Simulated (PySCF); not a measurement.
# NMR shielding calculation, with input and output: C2H7ClOSi

- system: C2H7ClOSi
- method: GIAO PBE0/pcSseg-1 NMR shielding, non-relativistic, gas phase (PySCF 2.14.0)

The geometry comes from this level: GFN2-xTB. Figures and captions count atoms from 1; the log counts them from 0 in places.

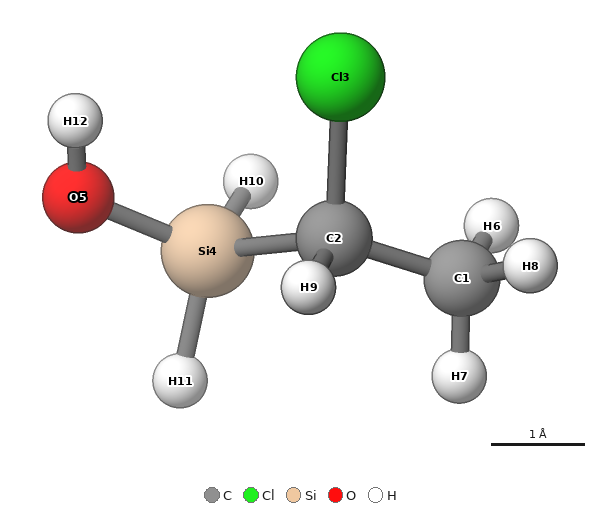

Figure 1. The structure as given in the input (ball-and-stick view, seen at a tilt; atoms are numbered from 1 in the order of the input). Bond lengths as drawn: C–C 1.51 Å, C–Cl 1.81 Å, C–H 1.09 Å, C–Si 1.92 Å, H–O 0.96 Å, H–Si 1.46 Å and O–Si 1.62 Å.

Results in brief

| quantity | value |
| --- | --- |
| outcome | converged |
| total energy | −904.882964 hartree |
| HOMO | −8.01 eV |
| LUMO | 0.25 eV |
| dipole moment | 1.22 D |
| isotropic shielding, C | 135.8 to 166.7 ppm |
| isotropic shielding, Cl | 840.9 ppm |
| isotropic shielding, Si | 370.3 ppm |
| isotropic shielding, O | 320.8 ppm |
| isotropic shielding, H | 26.9 to 30.6 ppm |
| hardware | 1 CPU thread, shared host |
| wall time | 16 s |
| peak memory | 0.65 GiB |

Input file
```
{"job": {"kind": "nmr", "xc": "PBE0", "basis": "pcSseg-1"}, "charge": 0, "multiplicity": 1}
C      1.667025    -0.336221     0.032709
C      0.407451     0.495742     0.142543
Cl     0.352053     1.649629    -1.246203
Si    -1.229546    -0.504977     0.092996
O     -2.491938     0.506356     0.126142
H      1.656041    -0.928180    -0.879374
H      1.720735    -1.013154     0.882824
H      2.558598     0.289315     0.028289
H      0.463301     1.135312     1.025858
H     -1.205557    -1.309850    -1.125853
H     -1.379359    -1.268747     1.322546
H     -2.517606     1.284088    -0.428505
```

The first line tells a small driver script what to run in PySCF; the rest is the geometry in Å.

Command:
```bash
OMP_NUM_THREADS=1 python <driver script> task.json out
```

Output
```
coarse grid: 10848 points
cycle   1  E = -904.7482248711  dE =  3.883e-01  |g| = 7.246e-01  |ddm| = 2.991e+00
cycle   2  E = -904.6251941325  dE =  1.230e-01  |g| = 1.092e+00  |ddm| = 1.511e+00
cycle   3  E = -904.8436143524  dE = -2.184e-01  |g| = 8.779e-02  |ddm| = 1.061e+00
cycle   4  E = -904.8451147217  dE = -1.500e-03  |g| = 3.342e-02  |ddm| = 1.019e-01
cycle   5  E = -904.8453677484  dE = -2.530e-04  |g| = 8.142e-03  |ddm| = 3.093e-02
cycle   6  E = -904.8453823520  dE = -1.460e-05  |g| = 2.925e-03  |ddm| = 1.052e-02
cycle   7  E = -904.8453842109  dE = -1.859e-06  |g| = 6.619e-04  |ddm| = 3.155e-03
final grid: 94904 points
cycle   8  E = -904.8829519695  dE = -2.340e-05  |g| = 7.662e-03  |ddm| = 1.729e-02
cycle   9  E = -904.8829415444  dE =  1.043e-05  |g| = 1.035e-02  |ddm| = 1.330e-02
cycle  10  E = -904.8829634894  dE = -2.195e-05  |g| = 1.117e-03  |ddm| = 8.321e-03
cycle  11  E = -904.8829637065  dE = -2.171e-07  |g| = 2.161e-04  |ddm| = 1.036e-03
cycle  12  E = -904.8829637171  dE = -1.052e-08  |g| = 3.890e-05  |ddm| = 1.789e-04
cycle  13  E = -904.8829637174  dE = -3.233e-10  |g| = 1.082e-05  |ddm| = 5.093e-05
```

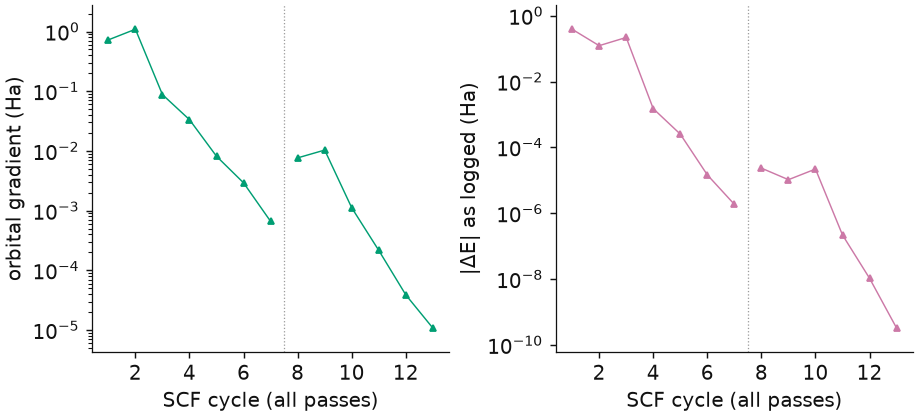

Figure 2. Convergence of the self-consistent field: orbital gradient and size of the energy change against the SCF cycle. The dotted line marks the change from a coarse to the final integration grid. The first 7 cycles use a coarse grid, the final grid takes over at cycle 8, and the field converges after 13 cycles in all.

```
converged SCF energy = -904.8829637174

GIAO shielding tensors (ppm)
atom      isotropic    diamagn.    paramagn.     s11        s22        s33       span
  0 C      166.682     247.499     -80.817    148.305    163.081    188.660     40.355
  1 C      135.780     252.578    -116.798    105.848    132.336    169.155     63.307
  2 Cl     840.912    1148.359    -307.447    669.483    788.330   1064.924    395.441
  3 Si     370.286     878.394    -508.108    343.428    352.034    415.397     71.969
  4 O      320.778     386.798     -66.020    296.301    316.010    350.023     53.722
  5 H       30.440      30.050       0.390     26.697     28.842     35.781      9.084
  6 H       30.551      29.861       0.690     25.528     27.821     38.302     12.774
  7 H       29.883      29.110       0.773     25.571     27.854     36.223     10.652
  8 H       28.147      31.717      -3.570     23.618     26.732     34.093     10.475
  9 H       27.035      29.259      -2.224     23.411     25.964     31.730      8.319
 10 H       26.924      29.154      -2.231     23.174     25.494     32.104      8.931
 11 H       29.811      31.321      -1.510     20.255     27.466     41.713     21.457
```

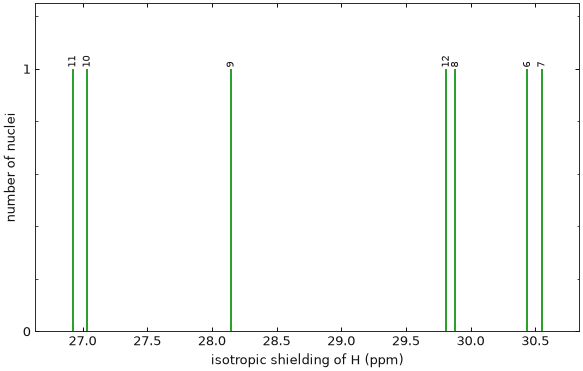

Figure 3. Isotropic shieldings of the hydrogen nuclei in this fixed geometry, labelled by atom number; shielding grows to the right, so chemical shift grows to the left. The least shielded is H11 (26.9 ppm), the most shielded H7 (30.6 ppm).

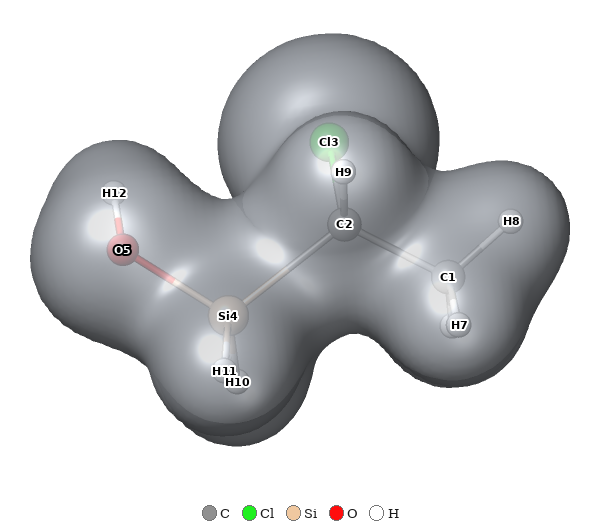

Figure 4. Isosurface of the electron density at 0.1 e/Å³ (grey), seen at an oblique angle. At this value the surface is in one piece. On the grid the lowest density along these lines, outside the cores, is 1.7 e/Å³ (C–C, 1.51 Å), 1 e/Å³ (Si–O, 1.62 Å), 1.2 e/Å³ (C–Cl, 1.81 Å) and 0.76 e/Å³ (C–Si, 1.92 Å).

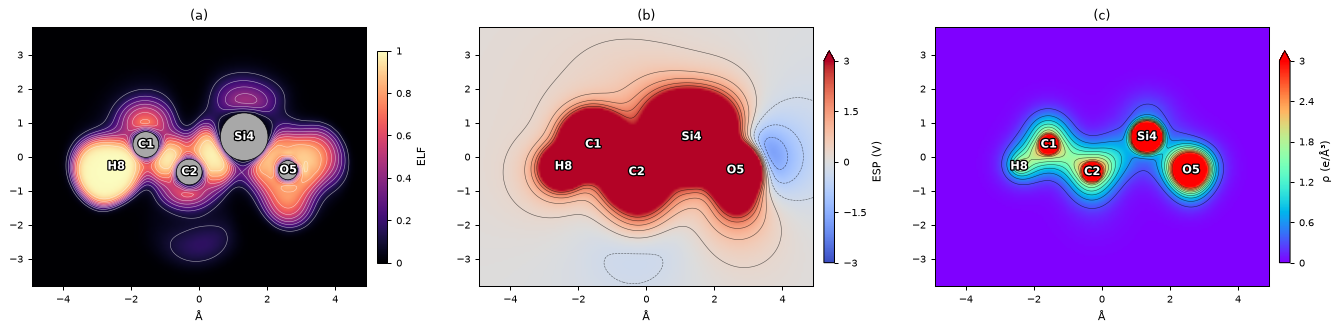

Figure 5. (a) electron localisation function; (b) electrostatic potential; (c) electron density on the plane of atoms C2, Si4 and O5. Grey discs, where drawn, cover atomic cores. C–C (1.51 Å): ρ is about 1.7 e/Å³ halfway; the ELF peaks at about 0.95 between the atoms, which marks a covalent bond. Si–O (1.62 Å): ρ at the midpoint is about 1.2 e/Å³; the ELF peaks at about 0.85 between the atoms (a shared but strongly polarised pair).

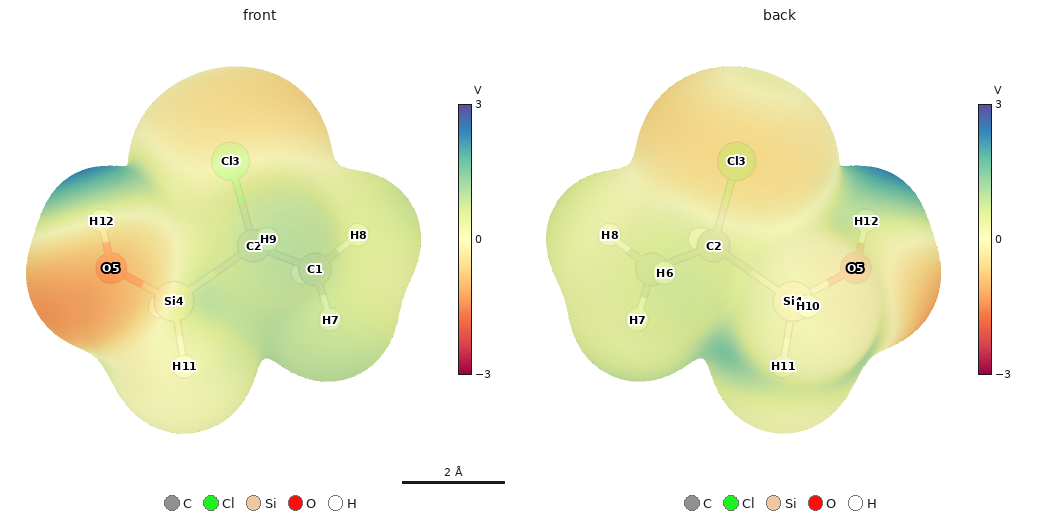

Figure 6. The electrostatic potential painted on the density surface at 0.002 e/bohr³, seen at a tilt and from behind; red is negative and blue positive.

Hardware: one thread of Arm Neoverse V1. The machine was shared with other jobs.
